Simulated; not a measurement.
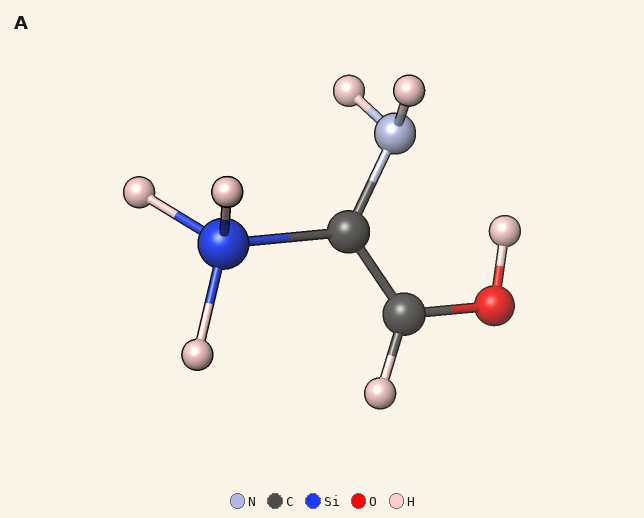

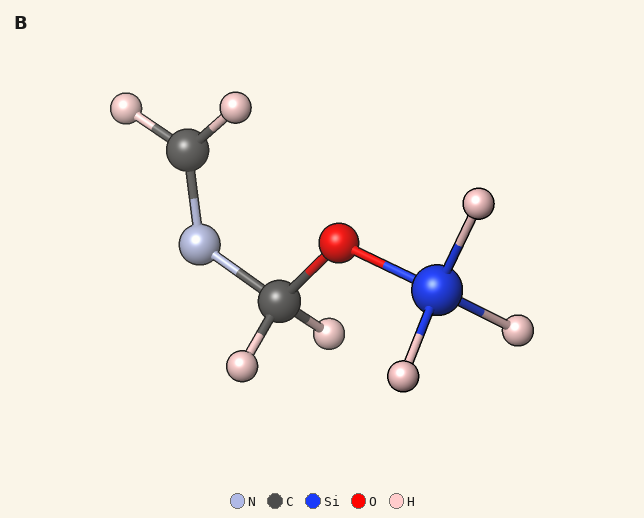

2 stationary structures of one formula. Geometries: PBE0-D4/def2-TZVP. Electronic energies: PBE0-D4/def2-TZVP, without zero-point energy. No frequency run is at hand to confirm each as a minimum. Each is one conformer, not always the lowest.

Which structure is the most stable?

B is lowest; A lies 39.0 kJ/mol above it. A is `N/C([SiH3])=C\O`, B is `C=NCO[SiH3]`.

Time and hardware: of two timed runs behind this (PBE0-D4/def2-TZVP relaxation), the shorter took 29 s of wall time and the longer 39 s, on 4 threads of Arm Neoverse V1 or Arm Neoverse V2. Shared hosts; development build.
